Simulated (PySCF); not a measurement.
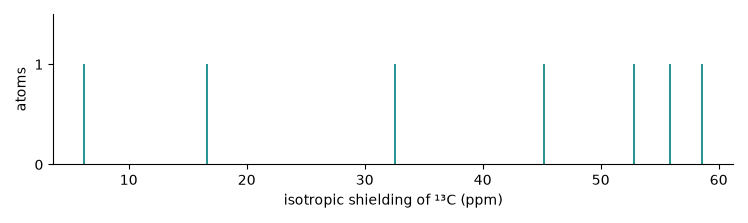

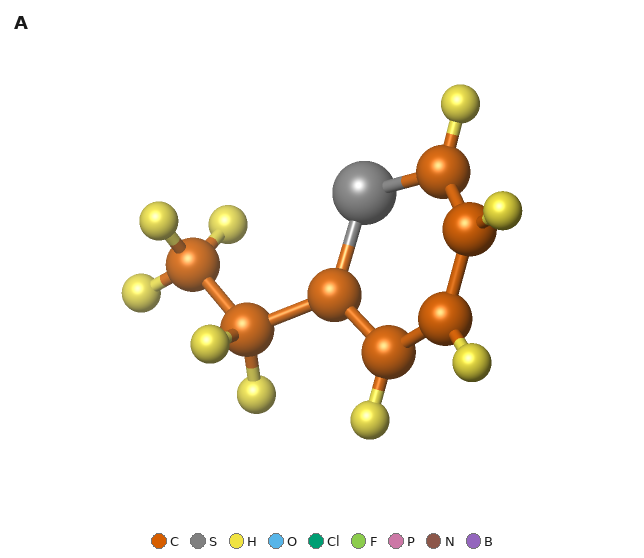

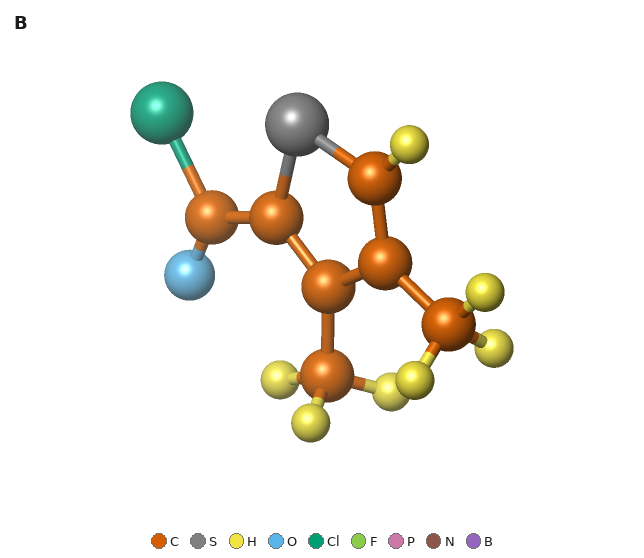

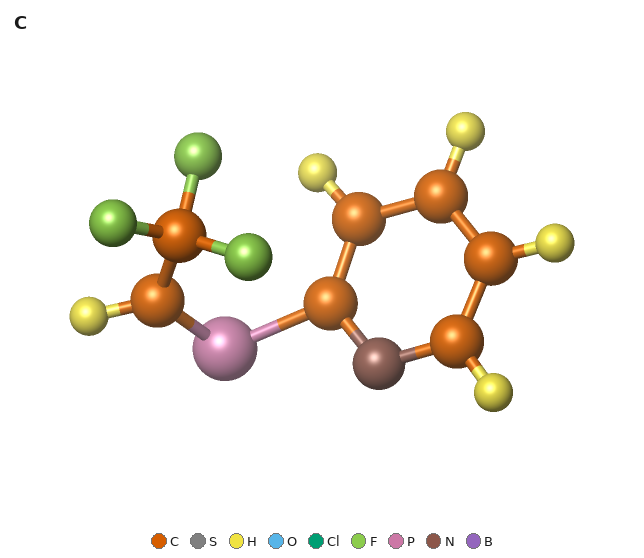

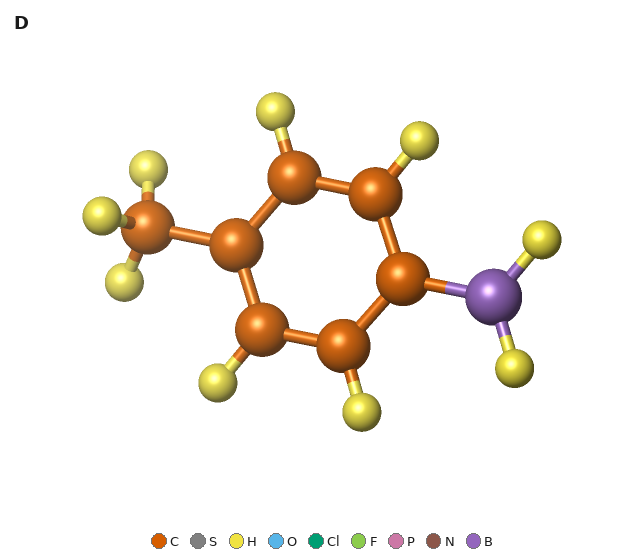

The sticks are computed shieldings of one of the molecules, for one fixed geometry (GFN2-xTB) with near-equal lines merged to their mean. Low shielding means a high chemical shift. Method: GIAO PBE0/pcSseg-1 NMR shielding, non-relativistic, gas phase (PySCF 2.14.0).

**Which molecule gives this pattern?**

C, `FC(F)(F)/C=P\c1ccccn1`. Its 7 C atoms give lines at 6.2, 16.6, 32.5, 45.2, 52.8, 55.9, 58.6 ppm.

The geometry is semi-empirical. Around B, P such bond lengths and angles can be off by a tenth of an ångström or more and by several degrees, and values that hang on the shape move with them.

Time and hardware: 4 timed runs behind this (PBE0/pcSseg-1 NMR shielding; inputs of 17 atoms) took 21 to 50 s of wall time each, on one thread of Arm Neoverse V2. The hosts were shared with other jobs.
